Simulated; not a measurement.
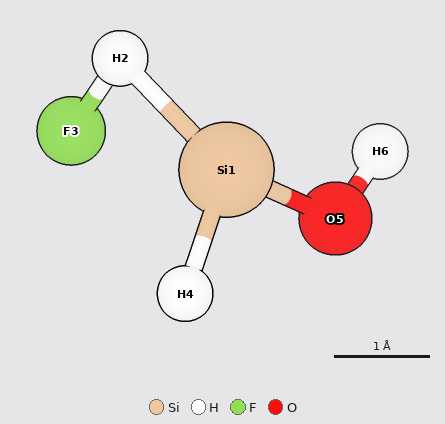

*The structure as given in the input (ball-and-stick view, seen at a tilt; atoms are numbered from 1 in the order of the input).*

## Run report: SiH₃OF, molecular dynamics (part 1 of 4)

System: SiH₃OF.
Method: RKS r2SCANh-D4/def2-SVP.

It belongs to a series of runs on one base structure; here: dynamics from the highest image of the converged band. Figures and captions count atoms from 1; the log counts them from 0 in places.

### Log
```
Engine: dft, x86_64-unknown-linux-gnu
Functional definition: r2SCANh
  parameter a = 0.1
  parameter k0 = 0.174
  parameter k1 = 0.065
  parameter a1 = 4.9479
  exchange = (1 - a)*r2scan_x(k0 = k0, k1 = k1, a1 = a1) + a*exact_x
  correlation = r2scan_c
620 factors; integrals over basis functions are off by at most 3.5e-4 eV
mean field evaluation 1: about -12675.2151 eV, gradient 5.2e1 eV
mean field evaluation 2: about -12659.7386 eV, gradient 1.0e2 eV
mean field evaluation 4: about -12679.7132 eV, gradient 7.2e0 eV
mean field evaluation 8: about -12679.8092 eV, gradient 2.2e-1 eV
mean field evaluation 16: about -12679.8093 eV, gradient 5.0e-5 eV
mean field -12679.80930712 eV, -465.9743973533 hartree, gradient 5.0e-5 eV, S^2 0.000000; 0 other end points of the search recorded, 0 dependent functions left out
the calculation of the forces begins
reference -12679.80931418 eV, -465.9743976128 hartree; 17, 17 occupied and 44, 44 virtual orbitals, 620 factors
md step     0: t =     0.00 fs  T =   300.0 K  F+E_penalty+E_count = -12679.82756309 eV  E_kin = 0.155112 eV  conserved = -12679.67245109 eV  (24 SCF iters)
these checks for a lower state are left out or cut short: starts, cluster_reference, orbital_swaps, neighbouring_geometries, increment
620 factors; integrals over basis functions are off by at most 3.5e-4 eV
mean field -12679.80700196 eV, -465.9743126403 hartree, gradient 2.7e-5 eV, S^2 0.000000; 0 other end points of the search recorded, 0 dependent functions left out
the calculation of the forces begins
reference -12679.80700902 eV, -465.9743128997 hartree; 17, 17 occupied and 44, 44 virtual orbitals, 620 factors
md step     1: t =     0.50 fs  T =   295.6 K  F+E_penalty+E_count = -12679.82529727 eV  E_kin = 0.152856 eV  conserved = -12679.67244109 eV  (25 SCF iters)
[... from here on the SCF iterations and repeated set-up lines of each step are left out, up to the last step ...]
md step     2: t =     1.00 fs  T =   283.3 K  F+E_penalty+E_count = -12679.81888024 eV  E_kin = 0.146500 eV  conserved = -12679.67238016 eV  (25 SCF iters)
md step     3: t =     1.50 fs  T =   265.1 K  F+E_penalty+E_count = -12679.80933019 eV  E_kin = 0.137050 eV  conserved = -12679.67227993 eV  (25 SCF iters)
md step     4: t =     2.00 fs  T =   243.9 K  F+E_penalty+E_count = -12679.79827324 eV  E_kin = 0.126112 eV  conserved = -12679.67216110 eV  (25 SCF iters)
md step     5: t =     2.50 fs  T =   223.5 K  F+E_penalty+E_count = -12679.78761349 eV  E_kin = 0.115565 eV  conserved = -12679.67204800 eV  (25 SCF iters)
md step     6: t =     3.00 fs  T =   207.3 K  F+E_penalty+E_count = -12679.77915292 eV  E_kin = 0.107191 eV  conserved = -12679.67196147 eV  (25 SCF iters)
md step     7: t =     3.50 fs  T =   198.0 K  F+E_penalty+E_count = -12679.77426418 eV  E_kin = 0.102350 eV  conserved = -12679.67191422 eV  (25 SCF iters)
md step     8: t =     4.00 fs  T =   196.9 K  F+E_penalty+E_count = -12679.77369516 eV  E_kin = 0.101787 eV  conserved = -12679.67190808 eV  (25 SCF iters)
md step     9: t =     4.50 fs  T =   204.3 K  F+E_penalty+E_count = -12679.77754339 eV  E_kin = 0.105608 eV  conserved = -12679.67193579 eV  (25 SCF iters)
md step    10: t =     5.00 fs  T =   219.3 K  F+E_penalty+E_count = -12679.78537202 eV  E_kin = 0.113386 eV  conserved = -12679.67198643 eV  (25 SCF iters)
md step    11: t =     5.50 fs  T =   240.5 K  F+E_penalty+E_count = -12679.79638262 eV  E_kin = 0.124330 eV  conserved = -12679.67205296 eV  (25 SCF iters)
md step    12: t =     6.00 fs  T =   265.7 K  F+E_penalty+E_count = -12679.80953650 eV  E_kin = 0.137400 eV  conserved = -12679.67213656 eV  (25 SCF iters)
md step    13: t =     6.50 fs  T =   292.6 K  F+E_penalty+E_count = -12679.82355703 eV  E_kin = 0.151311 eV  conserved = -12679.67224571 eV  (24 SCF iters)
md step    14: t =     7.00 fs  T =   318.0 K  F+E_penalty+E_count = -12679.83683168 eV  E_kin = 0.164443 eV  conserved = -12679.67238893 eV  (24 SCF iters)
md step    15: t =     7.50 fs  T =   338.0 K  F+E_penalty+E_count = -12679.84733090 eV  E_kin = 0.174769 eV  conserved = -12679.67256233 eV  (24 SCF iters)
md step    16: t =     8.00 fs  T =   348.1 K  F+E_penalty+E_count = -12679.85272976 eV  E_kin = 0.179996 eV  conserved = -12679.67273396 eV  (24 SCF iters)
md step    17: t =     8.50 fs  T =   344.5 K  F+E_penalty+E_count = -12679.85093778 eV  E_kin = 0.178101 eV  conserved = -12679.67283678 eV  (24 SCF iters)
md step    18: t =     9.00 fs  T =   325.6 K  F+E_penalty+E_count = -12679.84113397 eV  E_kin = 0.168358 eV  conserved = -12679.67277619 eV  (24 SCF iters)
md step    19: t =     9.50 fs  T =   295.2 K  F+E_penalty+E_count = -12679.82511392 eV  E_kin = 0.152632 eV  conserved = -12679.67248228 eV  (24 SCF iters)
md step    20: t =    10.00 fs  T =   263.3 K  F+E_penalty+E_count = -12679.80814728 eV  E_kin = 0.136148 eV  conserved = -12679.67199948 eV  (25 SCF iters)
md step    21: t =    10.50 fs  T =   244.7 K  F+E_penalty+E_count = -12679.79805842 eV  E_kin = 0.126513 eV  conserved = -12679.67154556 eV  (25 SCF iters)
md step    22: t =    11.00 fs  T =   252.3 K  F+E_penalty+E_count = -12679.80186106 eV  E_kin = 0.130448 eV  conserved = -12679.67141308 eV  (25 SCF iters)
md step    23: t =    11.50 fs  T =   289.7 K  F+E_penalty+E_count = -12679.82150605 eV  E_kin = 0.149775 eV  conserved = -12679.67173138 eV  (24 SCF iters)
md step    24: t =    12.00 fs  T =   347.7 K  F+E_penalty+E_count = -12679.85209948 eV  E_kin = 0.179768 eV  conserved = -12679.67233153 eV  (25 SCF iters)
md step    25: t =    12.50 fs  T =   409.1 K  F+E_penalty+E_count = -12679.88441708 eV  E_kin = 0.211531 eV  conserved = -12679.67288576 eV  (25 SCF iters)
md step    26: t =    13.00 fs  T =   457.6 K  F+E_penalty+E_count = -12679.90976259 eV  E_kin = 0.236606 eV  conserved = -12679.67315670 eV  (25 SCF iters)
md step    27: t =    13.50 fs  T =   484.5 K  F+E_penalty+E_count = -12679.92362771 eV  E_kin = 0.250522 eV  conserved = -12679.67310564 eV  (25 SCF iters)
md step    28: t =    14.00 fs  T =   490.6 K  F+E_penalty+E_count = -12679.92647089 eV  E_kin = 0.253639 eV  conserved = -12679.67283162 eV  (25 SCF iters)
md step    29: t =    14.50 fs  T =   483.3 K  F+E_penalty+E_count = -12679.92234301 eV  E_kin = 0.249874 eV  conserved = -12679.67246940 eV  (25 SCF iters)
md step    30: t =    15.00 fs  T =   473.3 K  F+E_penalty+E_count = -12679.91683549 eV  E_kin = 0.244706 eV  conserved = -12679.67212907 eV  (25 SCF iters)
md step    31: t =    15.50 fs  T =   470.8 K  F+E_penalty+E_count = -12679.91531263 eV  E_kin = 0.243431 eV  conserved = -12679.67188175 eV  (25 SCF iters)
md step    32: t =    16.00 fs  T =   483.4 K  F+E_penalty+E_count = -12679.92170740 eV  E_kin = 0.249936 eV  conserved = -12679.67177154 eV  (24 SCF iters)
md step    33: t =    16.50 fs  T =   514.3 K  F+E_penalty+E_count = -12679.93776539 eV  E_kin = 0.265935 eV  conserved = -12679.67182994 eV  (24 SCF iters)
md step    34: t =    17.00 fs  T =   561.8 K  F+E_penalty+E_count = -12679.96253636 eV  E_kin = 0.290452 eV  conserved = -12679.67208477 eV  (25 SCF iters)
md step    35: t =    17.50 fs  T =   617.9 K  F+E_penalty+E_count = -12679.99202973 eV  E_kin = 0.319489 eV  conserved = -12679.67254060 eV  (25 SCF iters)
md step    36: t =    18.00 fs  T =   669.6 K  F+E_penalty+E_count = -12680.01933228 eV  E_kin = 0.346208 eV  conserved = -12679.67312451 eV  (25 SCF iters)
md step    37: t =    18.50 fs  T =   700.9 K  F+E_penalty+E_count = -12680.03600545 eV  E_kin = 0.362398 eV  conserved = -12679.67360794 eV  (24 SCF iters)
md step    38: t =    19.00 fs  T =   700.4 K  F+E_penalty+E_count = -12680.03576588 eV  E_kin = 0.362156 eV  conserved = -12679.67361007 eV  (24 SCF iters)
md step    39: t =    19.50 fs  T =   671.5 K  F+E_penalty+E_count = -12680.02005868 eV  E_kin = 0.347206 eV  conserved = -12679.67285315 eV  (25 SCF iters)
md step    40: t =    20.00 fs  T =   637.9 K  F+E_penalty+E_count = -12680.00147923 eV  E_kin = 0.329836 eV  conserved = -12679.67164289 eV  (24 SCF iters)
md step    41: t =    20.50 fs  T =   633.5 K  F+E_penalty+E_count = -12679.99849172 eV  E_kin = 0.327545 eV  conserved = -12679.67094695 eV  (25 SCF iters)
md step    42: t =    21.00 fs  T =   676.5 K  F+E_penalty+E_count = -12680.02129497 eV  E_kin = 0.349800 eV  conserved = -12679.67149529 eV  (24 SCF iters)
md step    43: t =    21.50 fs  T =   752.0 K  F+E_penalty+E_count = -12680.06167981 eV  E_kin = 0.388813 eV  conserved = -12679.67286678 eV  (24 SCF iters)
md step    44: t =    22.00 fs  T =   822.1 K  F+E_penalty+E_count = -12680.09905255 eV  E_kin = 0.425078 eV  conserved = -12679.67397470 eV  (24 SCF iters)
md step    45: t =    22.50 fs  T =   854.7 K  F+E_penalty+E_count = -12680.11611270 eV  E_kin = 0.441916 eV  conserved = -12679.67419713 eV  (24 SCF iters)
md step    46: t =    23.00 fs  T =   841.1 K  F+E_penalty+E_count = -12680.10855730 eV  E_kin = 0.434892 eV  conserved = -12679.67366517 eV  (24 SCF iters)
md step    47: t =    23.50 fs  T =   795.0 K  F+E_penalty+E_count = -12680.08386050 eV  E_kin = 0.411032 eV  conserved = -12679.67282850 eV  (24 SCF iters)
md step    48: t =    24.00 fs  T =   740.1 K  F+E_penalty+E_count = -12680.05474428 eV  E_kin = 0.382678 eV  conserved = -12679.67206601 eV  (24 SCF iters)
md step    49: t =    24.50 fs  T =   699.3 K  F+E_penalty+E_count = -12680.03317777 eV  E_kin = 0.361591 eV  conserved = -12679.67158723 eV  (25 SCF iters)
md step    50: t =    25.00 fs  T =   687.2 K  F+E_penalty+E_count = -12680.02680952 eV  E_kin = 0.355331 eV  conserved = -12679.67147899 eV  (24 SCF iters)
md step    51: t =    25.50 fs  T =   707.1 K  F+E_penalty+E_count = -12680.03737990 eV  E_kin = 0.365616 eV  conserved = -12679.67176364 eV  (25 SCF iters)
md step    52: t =    26.00 fs  T =   750.3 K  F+E_penalty+E_count = -12680.06034301 eV  E_kin = 0.387937 eV  conserved = -12679.67240583 eV  (24 SCF iters)
md step    53: t =    26.50 fs  T =   797.6 K  F+E_penalty+E_count = -12680.08562059 eV  E_kin = 0.412366 eV  conserved = -12679.67325452 eV  (24 SCF iters)
md step    54: t =    27.00 fs  T =   824.6 K  F+E_penalty+E_count = -12680.10031026 eV  E_kin = 0.426354 eV  conserved = -12679.67395648 eV  (23 SCF iters)
md step    55: t =    27.50 fs  T =   813.2 K  F+E_penalty+E_count = -12680.09441851 eV  E_kin = 0.420437 eV  conserved = -12679.67398139 eV  (23 SCF iters)
md step    56: t =    28.00 fs  T =   765.4 K  F+E_penalty+E_count = -12680.06873376 eV  E_kin = 0.395741 eV  conserved = -12679.67299258 eV  (24 SCF iters)
md step    57: t =    28.50 fs  T =   710.8 K  F+E_penalty+E_count = -12680.03898991 eV  E_kin = 0.367507 eV  conserved = -12679.67148265 eV  (24 SCF iters)
md step    58: t =    29.00 fs  T =   690.5 K  F+E_penalty+E_count = -12680.02774694 eV  E_kin = 0.356997 eV  conserved = -12679.67074963 eV  (24 SCF iters)
md step    59: t =    29.50 fs  T =   723.5 K  F+E_penalty+E_count = -12680.04564168 eV  E_kin = 0.374079 eV  conserved = -12679.67156317 eV  (25 SCF iters)
md step    60: t =    30.00 fs  T =   788.2 K  F+E_penalty+E_count = -12680.08071061 eV  E_kin = 0.407549 eV  conserved = -12679.67316157 eV  (25 SCF iters)
md step    61: t =    30.50 fs  T =   841.0 K  F+E_penalty+E_count = -12680.10904282 eV  E_kin = 0.434824 eV  conserved = -12679.67421844 eV  (24 SCF iters)
md step    62: t =    31.00 fs  T =   850.5 K  F+E_penalty+E_count = -12680.11395059 eV  E_kin = 0.439743 eV  conserved = -12679.67420771 eV  (24 SCF iters)
md step    63: t =    31.50 fs  T =   814.4 K  F+E_penalty+E_count = -12680.09456230 eV  E_kin = 0.421099 eV  conserved = -12679.67346282 eV  (24 SCF iters)
md step    64: t =    32.00 fs  T =   752.7 K  F+E_penalty+E_count = -12680.06169185 eV  E_kin = 0.389155 eV  conserved = -12679.67253685 eV  (24 SCF iters)
md step    65: t =    32.50 fs  T =   692.0 K  F+E_penalty+E_count = -12680.02959476 eV  E_kin = 0.357783 eV  conserved = -12679.67181219 eV  (24 SCF iters)
md step    66: t =    33.00 fs  T =   654.3 K  F+E_penalty+E_count = -12680.00975796 eV  E_kin = 0.338296 eV  conserved = -12679.67146212 eV  (25 SCF iters)
md step    67: t =    33.50 fs  T =   650.4 K  F+E_penalty+E_count = -12680.00781660 eV  E_kin = 0.336279 eV  conserved = -12679.67153717 eV  (24 SCF iters)
md step    68: t =    34.00 fs  T =   678.0 K  F+E_penalty+E_count = -12680.02256624 eV  E_kin = 0.350543 eV  conserved = -12679.67202294 eV  (26 SCF iters)
md step    69: t =    34.50 fs  T =   722.2 K  F+E_penalty+E_count = -12680.04624831 eV  E_kin = 0.373421 eV  conserved = -12679.67282724 eV  (26 SCF iters)
md step    70: t =    35.00 fs  T =   759.3 K  F+E_penalty+E_count = -12680.06630998 eV  E_kin = 0.392614 eV  conserved = -12679.67369644 eV  (24 SCF iters)
md step    71: t =    35.50 fs  T =   765.1 K  F+E_penalty+E_count = -12680.06975809 eV  E_kin = 0.395609 eV  conserved = -12679.67414894 eV  (23 SCF iters)
md step    72: t =    36.00 fs  T =   729.2 K  F+E_penalty+E_count = -12680.05069635 eV  E_kin = 0.377048 eV  conserved = -12679.67364809 eV  (24 SCF iters)
md step    73: t =    36.50 fs  T =   668.5 K  F+E_penalty+E_count = -12680.01786142 eV  E_kin = 0.345660 eV  conserved = -12679.67220138 eV  (24 SCF iters)
md step    74: t =    37.00 fs  T =   623.9 K  F+E_penalty+E_count = -12679.99341630 eV  E_kin = 0.322556 eV  conserved = -12679.67086005 eV  (24 SCF iters)
md step    75: t =    37.50 fs  T =   630.8 K  F+E_penalty+E_count = -12679.99709437 eV  E_kin = 0.326155 eV  conserved = -12679.67093955 eV  (24 SCF iters)
md step    76: t =    38.00 fs  T =   687.1 K  F+E_penalty+E_count = -12680.02764651 eV  E_kin = 0.355234 eV  conserved = -12679.67241242 eV  (24 SCF iters)
md step    77: t =    38.50 fs  T =   753.0 K  F+E_penalty+E_count = -12680.06324848 eV  E_kin = 0.389324 eV  conserved = -12679.67392462 eV  (24 SCF iters)
md step    78: t =    39.00 fs  T =   785.7 K  F+E_penalty+E_count = -12680.08064910 eV  E_kin = 0.406233 eV  conserved = -12679.67441653 eV  (24 SCF iters)
md step    79: t =    39.50 fs  T =   768.4 K  F+E_penalty+E_count = -12680.07118077 eV  E_kin = 0.397286 eV  conserved = -12679.67389507 eV  (24 SCF iters)
md step    80: t =    40.00 fs  T =   713.3 K  F+E_penalty+E_count = -12680.04175281 eV  E_kin = 0.368828 eV  conserved = -12679.67292484 eV  (24 SCF iters)
md step    81: t =    40.50 fs  T =   647.7 K  F+E_penalty+E_count = -12680.00688168 eV  E_kin = 0.334862 eV  conserved = -12679.67202000 eV  (24 SCF iters)
md step    82: t =    41.00 fs  T =   598.0 K  F+E_penalty+E_count = -12679.98064762 eV  E_kin = 0.309186 eV  conserved = -12679.67146137 eV  (25 SCF iters)
md step    83: t =    41.50 fs  T =   581.3 K  F+E_penalty+E_count = -12679.97192384 eV  E_kin = 0.300569 eV  conserved = -12679.67135449 eV  (25 SCF iters)
md step    84: t =    42.00 fs  T =   600.9 K  F+E_penalty+E_count = -12679.98241140 eV  E_kin = 0.310699 eV  conserved = -12679.67171242 eV  (25 SCF iters)
md step    85: t =    42.50 fs  T =   645.8 K  F+E_penalty+E_count = -12680.00638170 eV  E_kin = 0.333909 eV  conserved = -12679.67247306 eV  (26 SCF iters)
md step    86: t =    43.00 fs  T =   693.3 K  F+E_penalty+E_count = -12680.03189270 eV  E_kin = 0.358457 eV  conserved = -12679.67343608 eV  (24 SCF iters)
md step    87: t =    43.50 fs  T =   715.9 K  F+E_penalty+E_count = -12680.04434536 eV  E_kin = 0.370175 eV  conserved = -12679.67417077 eV  (23 SCF iters)
md step    88: t =    44.00 fs  T =   695.1 K  F+E_penalty+E_count = -12680.03345244 eV  E_kin = 0.359378 eV  conserved = -12679.67407469 eV  (23 SCF iters)
md step    89: t =    44.50 fs  T =   636.8 K  F+E_penalty+E_count = -12680.00210769 eV  E_kin = 0.329256 eV  conserved = -12679.67285160 eV  (24 SCF iters)
md step    90: t =    45.00 fs  T =   577.3 K  F+E_penalty+E_count = -12679.96972674 eV  E_kin = 0.298508 eV  conserved = -12679.67121851 eV  (25 SCF iters)
md step    91: t =    45.50 fs  T =   561.1 K  F+E_penalty+E_count = -12679.96076403 eV  E_kin = 0.290101 eV  conserved = -12679.67066266 eV  (25 SCF iters)
md step    92: t =    46.00 fs  T =   602.6 K  F+E_penalty+E_count = -12679.98333400 eV  E_kin = 0.311549 eV  conserved = -12679.67178474 eV  (25 SCF iters)
md step    93: t =    46.50 fs  T =   671.8 K  F+E_penalty+E_count = -12680.02085544 eV  E_kin = 0.347364 eV  conserved = -12679.67349153 eV  (23 SCF iters)
md step    94: t =    47.00 fs  T =   721.4 K  F+E_penalty+E_count = -12680.04737145 eV  E_kin = 0.372971 eV  conserved = -12679.67440073 eV  (24 SCF iters)
md step    95: t =    47.50 fs  T =   722.8 K  F+E_penalty+E_count = -12680.04786036 eV  E_kin = 0.373691 eV  conserved = -12679.67416886 eV  (24 SCF iters)
md step    96: t =    48.00 fs  T =   679.2 K  F+E_penalty+E_count = -12680.02447280 eV  E_kin = 0.351196 eV  conserved = -12679.67327642 eV  (24 SCF iters)
md step    97: t =    48.50 fs  T =   614.8 K  F+E_penalty+E_count = -12679.99018413 eV  E_kin = 0.317878 eV  conserved = -12679.67230626 eV  (25 SCF iters)
md step    98: t =    49.00 fs  T =   557.6 K  F+E_penalty+E_count = -12679.95991282 eV  E_kin = 0.288294 eV  conserved = -12679.67161832 eV  (25 SCF iters)
md step    99: t =    49.50 fs  T =   528.3 K  F+E_penalty+E_count = -12679.94453253 eV  E_kin = 0.273167 eV  conserved = -12679.67136578 eV  (25 SCF iters)
md step   100: t =    50.00 fs  T =   534.8 K  F+E_penalty+E_count = -12679.94808064 eV  E_kin = 0.276490 eV  conserved = -12679.67159017 eV  (25 SCF iters)
md step   101: t =    50.50 fs  T =   570.0 K  F+E_penalty+E_count = -12679.96697610 eV  E_kin = 0.294719 eV  conserved = -12679.67225676 eV  (24 SCF iters)
md step   102: t =    51.00 fs  T =   614.1 K  F+E_penalty+E_count = -12679.99073695 eV  E_kin = 0.317529 eV  conserved = -12679.67320819 eV  (25 SCF iters)
md step   103: t =    51.50 fs  T =   639.8 K  F+E_penalty+E_count = -12680.00486342 eV  E_kin = 0.330799 eV  conserved = -12679.67406421 eV  (24 SCF iters)
md step   104: t =    52.00 fs  T =   624.6 K  F+E_penalty+E_count = -12679.99714105 eV  E_kin = 0.322923 eV  conserved = -12679.67421760 eV  (24 SCF iters)
md step   105: t =    52.50 fs  T =   567.8 K  F+E_penalty+E_count = -12679.96680496 eV  E_kin = 0.293590 eV  conserved = -12679.67321524 eV  (24 SCF iters)
md step   106: t =    53.00 fs  T =   500.6 K  F+E_penalty+E_count = -12679.93034900 eV  E_kin = 0.258832 eV  conserved = -12679.67151744 eV  (23 SCF iters)
md step   107: t =    53.50 fs  T =   469.9 K  F+E_penalty+E_count = -12679.91354624 eV  E_kin = 0.242949 eV  conserved = -12679.67059742 eV  (25 SCF iters)
md step   108: t =    54.00 fs  T =   500.0 K  F+E_penalty+E_count = -12679.92993228 eV  E_kin = 0.258503 eV  conserved = -12679.67142908 eV  (24 SCF iters)
md step   109: t =    54.50 fs  T =   568.6 K  F+E_penalty+E_count = -12679.96719263 eV  E_kin = 0.293999 eV  conserved = -12679.67319342 eV  (24 SCF iters)
md step   110: t =    55.00 fs  T =   627.1 K  F+E_penalty+E_count = -12679.99860644 eV  E_kin = 0.324247 eV  conserved = -12679.67435936 eV  (24 SCF iters)
md step   111: t =    55.50 fs  T =   640.1 K  F+E_penalty+E_count = -12680.00525640 eV  E_kin = 0.330934 eV  conserved = -12679.67432245 eV  (24 SCF iters)
md step   112: t =    56.00 fs  T =   604.6 K  F+E_penalty+E_count = -12679.98605396 eV  E_kin = 0.312580 eV  conserved = -12679.67347433 eV  (24 SCF iters)
md step   113: t =    56.50 fs  T =   542.5 K  F+E_penalty+E_count = -12679.95296133 eV  E_kin = 0.280518 eV  conserved = -12679.67244381 eV  (24 SCF iters)
```

Timing: the r2SCANh-D4/def2-SVP dynamics run behind this (6 atoms in its input) needed 3.4 min on one thread of Intel Xeon 6975P-C (Granite Rapids), with a peak memory of 0.13 GiB. The command was `dft run input.yaml --threads 1 --pin off --max-ram 2048MiB --backend cpu --events-out ev --progress --plain --runs-dir out`. The host was shared, so the time is rough. The program was a development build.
